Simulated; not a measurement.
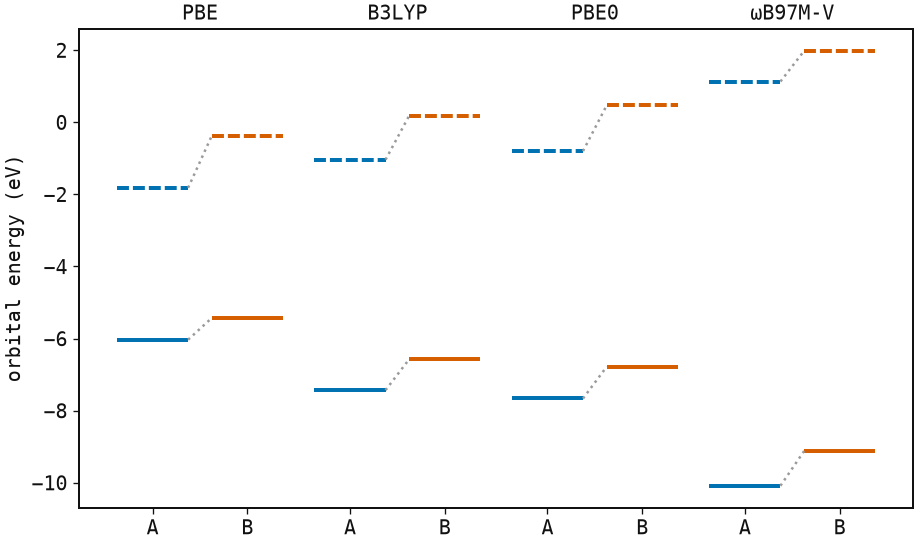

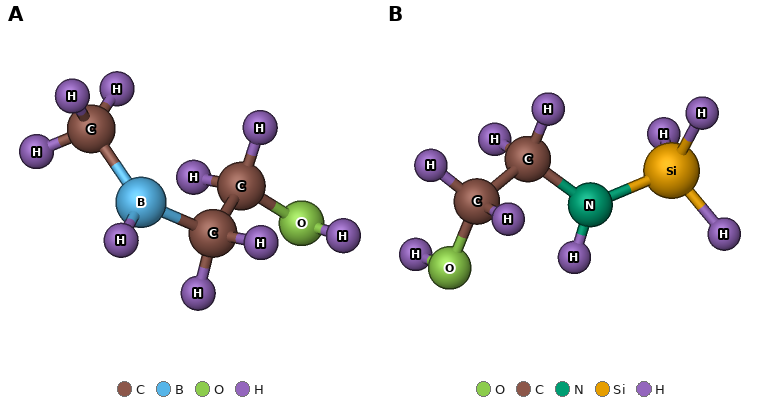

One change: A, C₃H₉BO (SMILES CBCCO), becomes B, C₂H₉NOSi (SMILES OCCN[SiH3]). CH₄B (bound through B) on C is replaced by SiNH₄ (bound through N). HOMO (solid) and LUMO (dashed) computed in def2-TZVPP at PBE0-D4/def2-TZVP geometries, both minima by their frequencies, gas phase. Empty levels above zero depend strongly on the basis.

**What does the change do to HOMO and LUMO?**

PBE: the HOMO rises by 0.60 eV, the LUMO rises by 1.45 eV, and the separation goes from 4.21 to 5.06 eV. B3LYP: the HOMO rises by 0.86 eV, the LUMO rises by 1.23 eV, and the separation goes from 6.40 to 6.76 eV. PBE0: the HOMO rises by 0.88 eV, the LUMO rises by 1.27 eV, and the separation goes from 6.86 to 7.25 eV. ωB97M-V: the HOMO rises by 0.97 eV, the LUMO rises by 0.85 eV, and the separation goes from 11.22 to 11.10 eV.

**Do the functionals agree on the effect?**

They agree on the direction for both levels; the HOMO shift lies between 0.60 and 0.97 eV and the LUMO shift between 0.85 and 1.45 eV, while the separations themselves differ by up to 7.0 eV between functionals.

Caveats: one conformer of each flexible molecule.
